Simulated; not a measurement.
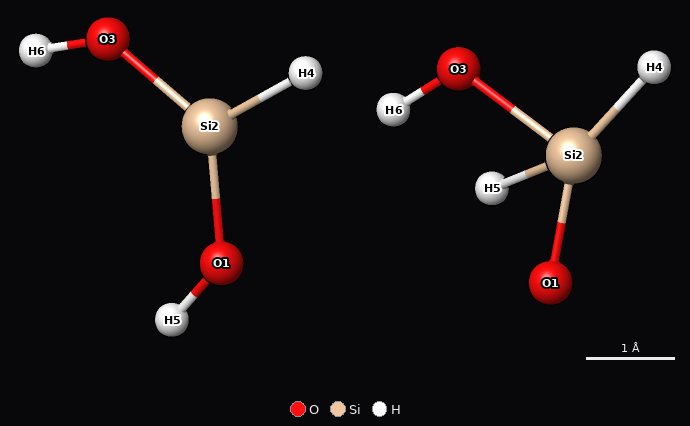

Two geometries of SiH3O2 (charge +1), drawn at one scale. One is the start of a relaxation, the other its converged end. A ball-and-stick model, seen at a tilt.

The calculation used RKS PBE-D4/def2-SVP. Set-up: force threshold 0.03 eV/Å; at most 250 steps.

Which geometry has the lower energy?

The left one is the relaxed one. The energy falls by 4.565 eV in 14 geometry steps. The largest force component goes from 7.8 to 0.013 eV/Å. The largest move after the best rigid fit is that of H5, 1.54 Å. Largest moves by element: H 1.54 Å, Si 0.42 Å, O 0.36 Å. Near-neighbour distances that change, for instance: O3–H5 1.454 → 3.306 Å, Si2–H5 1.420 → 2.372 Å, O1–H5 1.504 → 0.979 Å, Si2–O3 1.784 → 1.597 Å. New bonds form: O1–H5 (1.50 → 0.98 Å). Bonds break: Si2–H5 (1.42 → 2.37 Å). Among the angles between lasting bonds that change: O1–Si2–H4 146.1° → 115.5°, O1–Si2–O3 111.1° → 129.0°, Si2–O3–H6 117.7° → 132.6°. The run took 8.5 s on 2 threads of Arm Neoverse V2, on a shared host.
